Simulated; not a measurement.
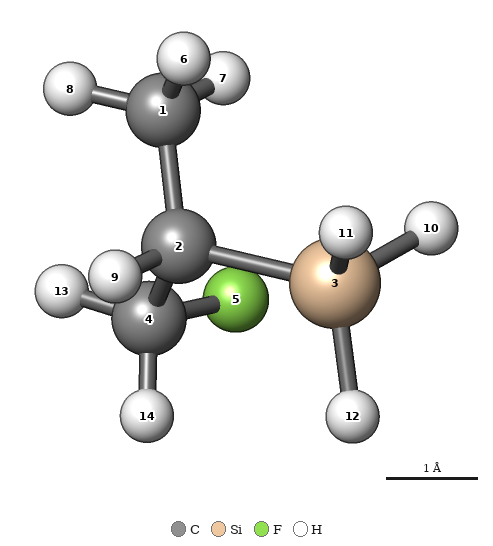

**Figure 1.** The structure as given in the input (ball-and-stick view, seen at a tilt; atoms are numbered from 1 in the order of the input). Bond lengths as drawn: C–C 1.51 to 1.53 Å, C–F 1.39 Å, C–H 1.09 to 1.10 Å, C–Si 1.89 Å and H–Si 1.48 to 1.49 Å.

## C$_{3}$H$_{9}$FSi: single-point calculation

System: C$_{3}$H$_{9}$FSi.
Method: RKS M06-2X-d3bjatm/def2-TZVPD.

The geometry comes from this level: PBE0-D4/def2-TZVP.

**The input**
```yaml
crystal:
  periodic: [false, false, false]
  atoms:
    - {symbol: C, position_ang: [-0.313310, -0.309733, 1.463576]}
    - {symbol: C, position_ang: [-0.153580, -0.428314, -0.050194]}
    - {symbol: Si, position_ang: [1.556626, 0.156968, -0.612864]}
    - {symbol: C, position_ang: [-1.263863, 0.275639, -0.795811]}
    - {symbol: F, position_ang: [-1.151602, 1.652365, -0.648003]}
    - {symbol: H, position_ang: [0.485116, -0.831924, 1.996036]}
    - {symbol: H, position_ang: [-0.291492, 0.736770, 1.775405]}
    - {symbol: H, position_ang: [-1.266065, -0.735802, 1.793261]}
    - {symbol: H, position_ang: [-0.213256, -1.486800, -0.338736]}
    - {symbol: H, position_ang: [1.867825, 1.509980, -0.086392]}
    - {symbol: H, position_ang: [2.577236, -0.794751, -0.094648]}
    - {symbol: H, position_ang: [1.631924, 0.174642, -2.099298]}
    - {symbol: H, position_ang: [-2.248484, -0.007293, -0.405665]}
    - {symbol: H, position_ang: [-1.230173, 0.058954, -1.867867]}
basis:
  gaussian: {orbitals: def2-TZVPD}
hamiltonian: {xc: {name: M06-2X}, dispersion: d3bjatm}
```

Machine: 4 threads of AMD EPYC, 23 GiB of memory available, shared host.

Launch command:
```bash
dft run in.yaml --threads 4 --pin off --events-out ev --progress --plain --max-ram 10444MiB
```

**Log**
```
Error: YAML parse error: error: line 20 column 19: hamiltonian.xc: no functional is named "M06-2X"; the names, which are not case-sensitive, are SVWN5, SPW92, PBE, PBE0, PBEsol, revPBE, revPBE0, RPBE, rPW86-PBE, HSE06, wPBEh, LC-wPBE, HISS, HF, BLYP, B3LYP, B3LYP5, BHLYP, CAM-B3LYP, r2SCAN, r2SCANh, r2SCAN0, r2SCAN50, B97, wB97, wB97X, wB97X-V, B97M-V, wB97M-V, B2PLYP, B2GP-PLYP, PBE0-DH, PBE-QIDH
  --> <input>:20:19
   |
18 | basis:
19 |   gaussian: {orbitals: def2-TZVPD}
20 | hamiltonian: {xc: {name: M06-2X}, dispersion: d3bjatm}
   |                   ^ hamiltonian.xc: no functional is named "M06-2X"; the names, which are not case-sensitive, are SVWN5, SPW92, PBE, PBE0, PBEsol, revPBE, revPBE0, RPBE, rPW86-PBE, HSE06, wPBEh, LC-wPBE, HISS, HF, BLYP, B3LYP, B3LYP5, BHLYP, CAM-B3LYP, r2SCAN, r2SCANh, r2SCAN0, r2SCAN50, B97, wB97, wB97X, wB97X-V, B97M-V, wB97M-V, B2PLYP, B2GP-PLYP, PBE0-DH, PBE-QIDH
```

**Outcome**

- outcome: refused by the program

**What went wrong**

This input holds a deliberate fault: method. The program refused the input: “YAML parse error: error: line 20 column 19: hamiltonian.xc: no functional is named "M06-2X" …”

Cost: the run behind this (14 atoms in its input) lasted 0.05 s of wall time on 4 threads of AMD EPYC 7B13. The machine was shared with other jobs. The program was a development build.
